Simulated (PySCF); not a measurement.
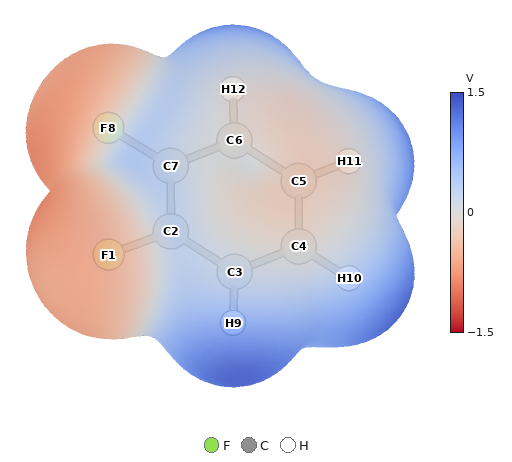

Figure. C6H4F2. The electrostatic potential painted on the density surface at 0.002 e/bohr³, seen at a tilt; red is negative and blue positive.

Geometry: PBE0-D3(BJ)/def2-TZVP.

Method: PBE0/pcSseg-2, SCF density, gas phase, non-relativistic (PySCF 2.14.0).

```yaml
atoms:
  - { symbol: F, position_ang: [0.8585, 2.3674, 0.8947] }
  - { symbol: C, position_ang: [0.4167, 1.1975, 0.4363] }
  - { symbol: C, position_ang: [-0.6260, 1.1489, -0.4656] }
  - { symbol: C, position_ang: [-1.0685, -0.0819, -0.9291] }
  - { symbol: C, position_ang: [-0.4669, -1.2505, -0.4886] }
  - { symbol: C, position_ang: [0.5816, -1.1971, 0.4190] }
  - { symbol: C, position_ang: [1.0186, 0.0286, 0.8772] }
  - { symbol: F, position_ang: [2.0236, 0.1048, 1.7483] }
  - { symbol: H, position_ang: [-1.0768, 2.0781, -0.7919] }
  - { symbol: H, position_ang: [-1.8869, -0.1230, -1.6371] }
  - { symbol: H, position_ang: [-0.8120, -2.2113, -0.8497] }
  - { symbol: H, position_ang: [1.0704, -2.0933, 0.7806] }
```

### Describe the electrostatic potential map.

The most negative region (about −0.8 V) lies over F1 and F8, the most positive (about +1.3 V) over H9, H10, H11 and H12.

### How polar is the molecule by this calculation?

Its dipole moment is 2.49 D.

Timing: the PBE0/pcSseg-2 NMR shielding run behind this (12 atoms in its input) took 69 s of wall time on 2 threads of Intel Xeon Platinum 8375C, with a peak memory of 2.4 GiB. The host was shared with other jobs.
